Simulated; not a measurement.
# Ba on the Al site in AlN: how the atoms around it move

Ba on the Al site in AlN, a crystal with space group F4̄3m: charge state +1, in a supercell of 54 atoms whose total spin moment was set to 2 μB. The atoms were relaxed with r²SCAN.

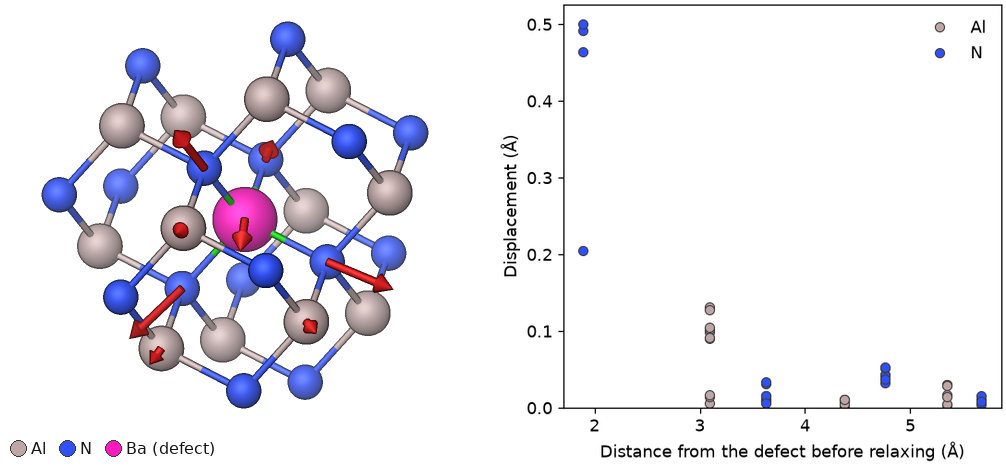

Left: the surroundings of the defect before relaxing, with arrows 3 times as long as the displacements. Right: how far each other atom moves.

The nearest neighbours of the Ba atom are four N. Their distance from it grows from 1.89 to 2.32 Å on average. They don't all do so alike: afterwards they lie between 2.29 and 2.35 Å away. Ba itself leaves the site's centre by 0.26 Å. The largest displacement of another atom is 0.50 Å; beyond 4.6 Å, half the shortest distance between a defect and its periodic image, no atom moves by more than 0.06 Å.

Measured cost: 2.8 min on 4 threads of Arm Neoverse V1, shared host (relaxation of atoms, r2SCAN, spin-polarised, BaAl26N27, 54 atoms, charge +1, k-mesh 1×1×1, cutoff 500 eV).
